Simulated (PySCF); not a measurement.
**Single-point calculation, with input and output: CoOH3**

- system: CoOH3, multiplicity 5
- method: UKS-based PBE0, Co def2-TZVP, O def2-TZVP, H def2-TZVP; non-relativistic Hamiltonian; density fitting (PySCF 2.14.0)

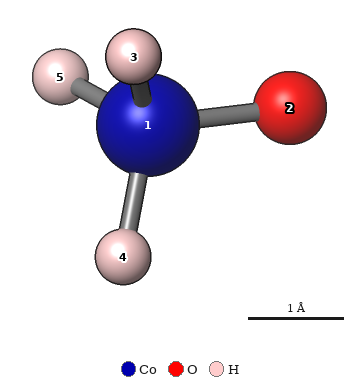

Figure 1. The input geometry (ball-and-stick view, seen at a tilt; atoms are numbered from 1 in the order of the input). Sticks mark near contacts. Bond lengths as drawn: Co–H 1.43 Å and Co–O 1.60 Å.

The input
```python
from pyscf import gto, scf, dft
mol = gto.M(atom='''
Co     0.000000     0.000000     0.000000
O     -0.000000    -1.306500    -0.923700
H      1.167700     0.000000     0.825500
H     -1.167700     0.000000     0.825500
H      0.000000     1.167700    -0.825500''',
    basis={'Co': 'def2-TZVP', 'O': 'def2-TZVP', 'H': 'def2-TZVP'},
    charge=0, spin=4)
mf = dft.UKS(mol, xc='PBE0')
mf.grids.atom_grid = (50, 194)
aux = {'Co': 'def2-universal-JKFIT', 'O': 'def2-universal-JKFIT', 'H': 'def2-universal-JKFIT'}
mf = mf.density_fit(auxbasis=aux)
mf.conv_tol = 1e-08
mf.diis_space = 10
mf.max_cycle = 60
mf.init_guess = 'minao'
mf.verbose = 4
mf.kernel()
```

The script is an equivalent of the set-up of the self-consistent field. The run itself was carried out by a driver, which started from the orbitals of the step before it where there was one and computed the further properties.

Machine: 4 threads of Arm Neoverse V1, 24 GiB of memory available, shared host.

Launch command:
```bash
OMP_NUM_THREADS=4 python axn.py task.json out
```

What the program printed
```
init E= -1458.42845235383
  alpha nocc = 21  HOMO = 0.127726985935149  LUMO = 0.188889859716828
  beta  nocc = 17  HOMO = -0.186040030793902  LUMO = 0.0768324553233839
cycle= 1 E= -1443.69297048824  delta_E= 14.7  |g|=  5.7  |ddm|= 13.7
  alpha nocc = 21  HOMO = -1.15907028692157  LUMO = -1.12021799070874
  beta  nocc = 17  HOMO = -1.8056384509752  LUMO = -1.75518918050025
cycle= 2 E= -1414.17060808621  delta_E= 29.5  |g|= 12.1  |ddm|= 15.8
  alpha nocc = 21  HOMO = -0.740991507629689  LUMO = -0.68167860810177
  beta  nocc = 17  HOMO = -0.961159411336361  LUMO = -0.838876173811158
cycle= 3 E= -1446.63273420163  delta_E= -32.5  |g|= 7.51  |ddm|= 6.04
  alpha nocc = 21  HOMO = -0.481154251958072  LUMO = -0.325589164754284
  beta  nocc = 17  HOMO = -0.814614500434111  LUMO = -0.635698837849485
cycle= 4 E= -1448.71104228357  delta_E= -2.08  |g|= 6.41  |ddm|= 1.42
  alpha nocc = 21  HOMO = -0.559390620093115  LUMO = -0.42795713786597
  beta  nocc = 17  HOMO = -0.779267779142406  LUMO = -0.771877227098
cycle= 5 E= -1452.3232203034  delta_E= -3.61  |g|= 5.56  |ddm|= 1.69
  alpha nocc = 21  HOMO = -0.471653234441368  LUMO = -0.286695020440563
  beta  nocc = 17  HOMO = -0.558554202155818  LUMO = -0.437570883401944
  HOMO = -0.471653234441  LUMO = -0.437570883402  gap/eV = 0.92743
cycle= 6 E= -1453.84902095159  delta_E= -1.53  |g|= 4.61  |ddm|= 1.12
  alpha nocc = 21  HOMO = -0.393675499611312  LUMO = -0.226148412749796
  beta  nocc = 17  HOMO = -0.565997816034731  LUMO = -0.508711067484764
cycle= 7 E= -1456.98504433258  delta_E= -3.14  |g|= 3.14  |ddm|= 1.12
  alpha nocc = 21  HOMO = -0.332047391990773  LUMO = -0.156585615956431
  beta  nocc = 17  HOMO = -0.444132883647299  LUMO = -0.298799841898196
  HOMO = -0.332047391991  LUMO = -0.298799841898  gap/eV = 0.90471
cycle= 8 E= -1457.6076795091  delta_E= -0.623  |g|= 2.71  |ddm|= 0.614
  alpha nocc = 21  HOMO = -0.376937558844581  LUMO = -0.219162158516546
  beta  nocc = 17  HOMO = -0.491973734035518  LUMO = -0.338726804525851
  HOMO = -0.376937558845  LUMO = -0.338726804526  gap/eV = 1.03977
cycle= 9 E= -1457.10316783894  delta_E= 0.505  |g|=  3.1  |ddm|= 0.355
  alpha nocc = 21  HOMO = -0.391685250261809  LUMO = -0.206211935193058
  beta  nocc = 17  HOMO = -0.469410759773957  LUMO = -0.323375634063069
  HOMO = -0.391685250262  LUMO = -0.323375634063  gap/eV = 1.85880
cycle= 10 E= -1457.14059467315  delta_E= -0.0374  |g|= 3.03  |ddm|= 0.17
  alpha nocc = 21  HOMO = -0.365605397651251  LUMO = -0.198313215791812
  beta  nocc = 17  HOMO = -0.472262541906403  LUMO = -0.334933066159482
  HOMO = -0.365605397651  LUMO = -0.334933066159  gap/eV = 0.83464
cycle= 11 E= -1457.46982360191  delta_E= -0.329  |g|= 2.83  |ddm|= 0.236
  alpha nocc = 21  HOMO = -0.087847016220865  LUMO = 0.050520775415582
  beta  nocc = 17  HOMO = -0.23863252312421  LUMO = -0.0500243774492397
  HOMO = -0.0878470162209  LUMO = -0.0500243774492  gap/eV = 1.02921
cycle= 12 E= -1456.89265873623  delta_E= 0.577  |g|= 3.14  |ddm|= 1.74
  alpha nocc = 21  HOMO = -0.270943240505716  LUMO = -0.103446271440705
  beta  nocc = 17  HOMO = -0.395498875916304  LUMO = -0.235938844752595
  HOMO = -0.270943240506  LUMO = -0.235938844753  gap/eV = 0.95252
cycle= 13 E= -1459.04552037942  delta_E= -2.15  |g|=    1  |ddm|= 1.27
  alpha nocc = 21  HOMO = -0.251980021554942  LUMO = -0.0775105394610522
  beta  nocc = 17  HOMO = -0.357427352316639  LUMO = -0.1831278519757
  HOMO = -0.251980021555  LUMO = -0.183127851976  gap/eV = 1.87356
cycle= 14 E= -1459.26721557749  delta_E= -0.222  |g|= 0.0705  |ddm|= 0.297
  alpha nocc = 21  HOMO = -0.248800542545261  LUMO = -0.0781018285843706
  beta  nocc = 17  HOMO = -0.357579850183962  LUMO = -0.179244362391635
  HOMO = -0.248800542545  LUMO = -0.179244362392  gap/eV = 1.89272
cycle= 15 E= -1459.26424155648  delta_E= 0.00297  |g|= 0.193  |ddm|= 0.115
  alpha nocc = 21  HOMO = -0.252128055620226  LUMO = -0.0798600573070764
  beta  nocc = 17  HOMO = -0.355162234751391  LUMO = -0.17983122604373
  HOMO = -0.25212805562  LUMO = -0.179831226044  gap/eV = 1.96730
cycle= 16 E= -1459.27254238401  delta_E= -0.0083  |g|= 0.0856  |ddm|= 0.0436
  alpha nocc = 21  HOMO = -0.256706465863836  LUMO = -0.0866652011618351
  beta  nocc = 17  HOMO = -0.356920930181198  LUMO = -0.181262511378801
  HOMO = -0.256706465864  LUMO = -0.181262511379  gap/eV = 2.05293
cycle= 17 E= -1459.2762623165  delta_E= -0.00372  |g|= 0.0202  |ddm|= 0.0868
  alpha nocc = 21  HOMO = -0.257757752635449  LUMO = -0.0888130475245139
  beta  nocc = 17  HOMO = -0.356385988008055  LUMO = -0.180715146626934
  HOMO = -0.257757752635  LUMO = -0.180715146627  gap/eV = 2.09644
cycle= 18 E= -1459.27693806704  delta_E= -0.000676  |g|= 0.0116  |ddm|= 0.0511
  alpha nocc = 21  HOMO = -0.257828037420303  LUMO = -0.0888657155208034
  beta  nocc = 17  HOMO = -0.356210726121809  LUMO = -0.180780520446796
  HOMO = -0.25782803742  LUMO = -0.180780520447  gap/eV = 2.09657
cycle= 19 E= -1459.27703918975  delta_E= -0.000101  |g|= 0.00323  |ddm|= 0.0117
  alpha nocc = 21  HOMO = -0.257953541913743  LUMO = -0.0888801142781327
  beta  nocc = 17  HOMO = -0.355968135785468  LUMO = -0.180840511377695
  HOMO = -0.257953541914  LUMO = -0.180840511378  gap/eV = 2.09835
cycle= 20 E= -1459.27710080379  delta_E= -6.16e-05  |g|= 0.00221  |ddm|= 0.0176
  alpha nocc = 21  HOMO = -0.25813734265239  LUMO = -0.0888899114072269
  beta  nocc = 17  HOMO = -0.356123901291565  LUMO = -0.181055183451415
  HOMO = -0.258137342652  LUMO = -0.181055183451  gap/eV = 2.09751
cycle= 21 E= -1459.27711014784  delta_E= -9.34e-06  |g|= 0.00152  |ddm|= 0.00716
  alpha nocc = 21  HOMO = -0.258098193647946  LUMO = -0.0885930303813146
  beta  nocc = 17  HOMO = -0.356138612928513  LUMO = -0.181158650669395
  HOMO = -0.258098193648  LUMO = -0.181158650669  gap/eV = 2.09363
cycle= 22 E= -1459.27711324294  delta_E= -3.1e-06  |g|= 0.000727  |ddm|= 0.00374
  alpha nocc = 21  HOMO = -0.258104668372894  LUMO = -0.0884841519569051
  beta  nocc = 17  HOMO = -0.356101257927631  LUMO = -0.181172269973599
  HOMO = -0.258104668373  LUMO = -0.181172269974  gap/eV = 2.09344
cycle= 23 E= -1459.27711412312  delta_E= -8.8e-07  |g|= 0.000318  |ddm|= 0.00181
  alpha nocc = 21  HOMO = -0.258119065913505  LUMO = -0.0884448039359552
  beta  nocc = 17  HOMO = -0.356133080553471  LUMO = -0.181234782787316
  HOMO = -0.258119065914  LUMO = -0.181234782787  gap/eV = 2.09213
cycle= 24 E= -1459.27711461779  delta_E= -4.95e-07  |g|= 0.000278  |ddm|= 0.0018
  alpha nocc = 21  HOMO = -0.258115770211496  LUMO = -0.0884133611473932
  beta  nocc = 17  HOMO = -0.356154449650013  LUMO = -0.181267708937927
  HOMO = -0.258115770211  LUMO = -0.181267708938  gap/eV = 2.09114
cycle= 25 E= -1459.27711478819  delta_E= -1.7e-07  |g|= 0.000142  |ddm|= 0.000988
  alpha nocc = 21  HOMO = -0.258111835007583  LUMO = -0.0883926617776239
  beta  nocc = 17  HOMO = -0.356149486315268  LUMO = -0.181270952775821
  HOMO = -0.258111835008  LUMO = -0.181270952776  gap/eV = 2.09095
cycle= 26 E= -1459.27711483807  delta_E= -4.99e-08  |g|= 7.52e-05  |ddm|= 0.000573
  alpha nocc = 21  HOMO = -0.258108659802623  LUMO = -0.0883915721120699
  beta  nocc = 17  HOMO = -0.356163146130045  LUMO = -0.181282139804158
  HOMO = -0.258108659803  LUMO = -0.181282139804  gap/eV = 2.09056
cycle= 27 E= -1459.27711486123  delta_E= -2.32e-08  |g|= 4.07e-05  |ddm|= 0.00028
  alpha nocc = 21  HOMO = -0.258104790514992  LUMO = -0.0883831045639188
  beta  nocc = 17  HOMO = -0.356169381966496  LUMO = -0.181292375634033
  HOMO = -0.258104790515  LUMO = -0.181292375634  gap/eV = 2.09017
cycle= 28 E= -1459.27711487748  delta_E= -1.62e-08  |g|= 3.37e-05  |ddm|= 0.000296
  alpha nocc = 21  HOMO = -0.258103116150032  LUMO = -0.0883781456855648
  beta  nocc = 17  HOMO = -0.356178754515883  LUMO = -0.1813042901619
  HOMO = -0.25810311615  LUMO = -0.181304290162  gap/eV = 2.08980
cycle= 29 E= -1459.277114886  delta_E= -8.52e-09  |g|= 2.2e-05  |ddm|= 0.000285
  alpha nocc = 21  HOMO = -0.258099965532999  LUMO = -0.0883733945158225
  beta  nocc = 17  HOMO = -0.356174170252624  LUMO = -0.181299654434989
  HOMO = -0.258099965533  LUMO = -0.181299654435  gap/eV = 2.08984
```

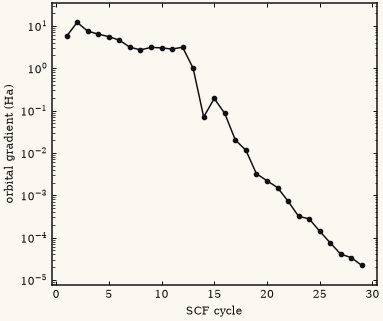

Figure 2. Convergence of the self-consistent field: orbital gradient against the SCF cycle. The residual falls unevenly and jumps up by a factor of two or more 2 times on the way down.

```
Extra cycle  E= -1459.27711488366  delta_E= 2.34e-09  |g|= 0.000117  |ddm|= 4.76e-05
converged SCF energy = -1459.27711488366  <S^2> = 6.0731444  2S+1 = 5.0291727
```

Results in brief

```tsv
quantity	value
outcome	converged
SCF energy	−1459.277115 hartree
wall time	15 s (CPU time 46 s)
peak memory	0.52 GiB
```
